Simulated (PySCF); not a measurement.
```json
{"atom": "B", "x (Å)": "0.0000", "y (Å)": "0.0000", "z (Å)": "-1.8526"}
{"atom": "Br", "x (Å)": "0.0000", "y (Å)": "0.0000", "z (Å)": "0.2584"}
```

Theory: PBE0/def2-TZVPPD, non-relativistic Hamiltonian with scalar-relativistic core potentials where named, at a bond length of 2.111 Å (PySCF 2.14.0).

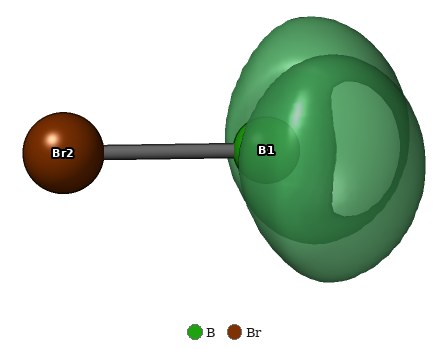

BBr (charge −1, doublet). Isosurface of the electron localisation function at 0.9 (green), seen from one side. Only the valence region is drawn (cores and ρ < 0.01 e/Å³ removed).

What do the ELF domains correspond to?

The surface consists of one lobe on B, pointing away from the bonds (non-bonding electrons).

Values along some short contacts:
B–Br (2.11 Å): the ELF peaks at about 0.80 between the atoms; a shared but strongly polarised pair.
